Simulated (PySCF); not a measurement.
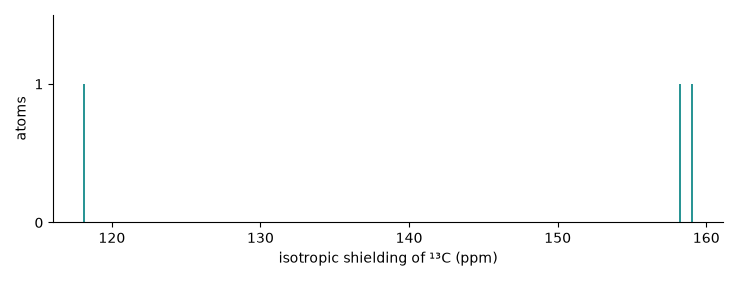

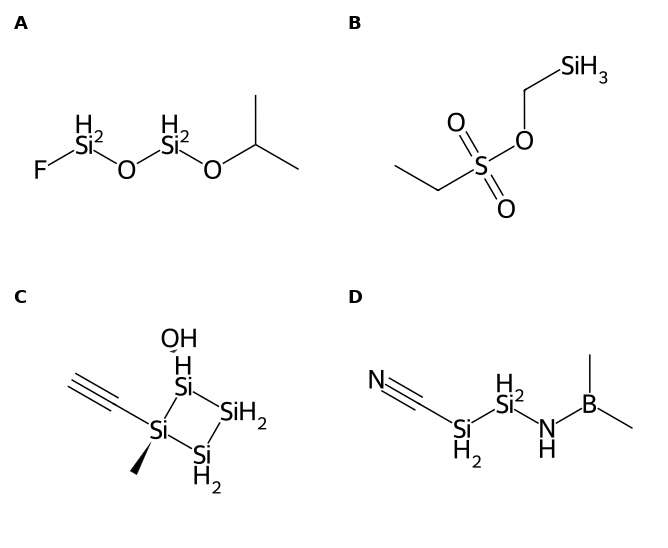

The sticks are computed shieldings of one of the molecules, for one fixed geometry (GFN2-xTB) with near-equal lines merged to their mean. Low shielding means a high chemical shift. Method: GIAO PBE0/pcSseg-1 NMR shielding, non-relativistic, gas phase (PySCF 2.14.0).

Match the spectrum to a structure.

Answer. A, `CC(C)O[SiH2]O[SiH2]F`. Its 3 C atoms give lines at 118.1, 158.2, 159.1 ppm.

The geometry is semi-empirical. Around B, Si such bond lengths and angles can be off by a tenth of an ångström or more and by several degrees, and values that hang on the shape move with them.

Timing: 4 timed runs behind this (PBE0/pcSseg-1 NMR shielding; inputs of 18 to 19 atoms) took 36 to 55 s of wall time each, on one thread of various Arm Neoverse and Intel Xeon processors. The hosts were shared, so the times are rough.
